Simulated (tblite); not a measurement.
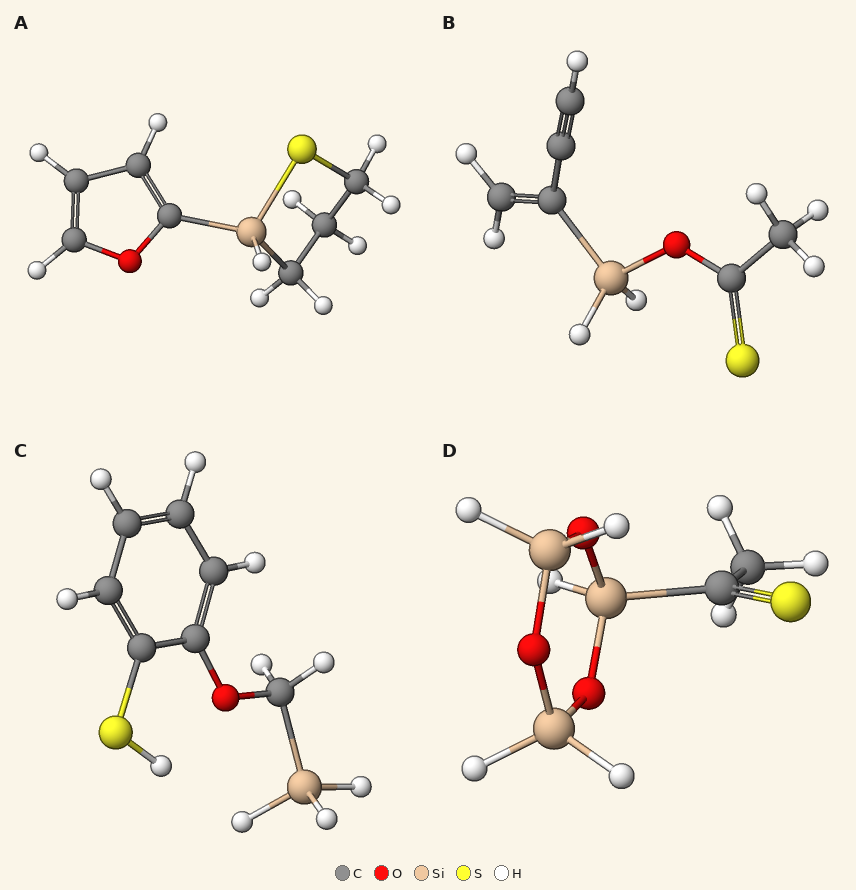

The picture comes from a calculation with tblite.

```xyz
17
charge 0, multiplicity 1
C     3.1143   -0.4890    0.0946
C     1.8161    0.0687    0.5506
S     1.7388    1.0793    1.8232
Si    0.2368   -0.4210   -0.3783
O    -0.7313   -1.2056    0.6584
Si   -2.2226   -0.8275    1.2003
O    -2.7052    0.5442    0.4766
Si   -1.9320    1.5738   -0.5144
O    -0.4824    0.9338   -0.9016
H     3.0693   -1.5781    0.1242
H     3.9414   -0.1389    0.7095
H     3.2831   -0.2056   -0.9447
H     0.4312   -1.2843   -1.5334
H    -2.0962   -0.5636    2.6221
H    -3.1019   -1.8813    0.7238
H    -1.6739    2.7970    0.2246
H    -2.6924    1.6100   -1.7520
```

### Which picture belongs to the input above?

D. The file holds C2H8O3SSi3, `CC(=S)[SiH]1O[SiH2]O[SiH2]O1`.

Cost: 4 timed runs behind this (inputs of 17 to 20 atoms) needed 1.3 to 1.9 s of wall time each, on one thread of Arm Neoverse N1. The hosts were shared with other jobs.
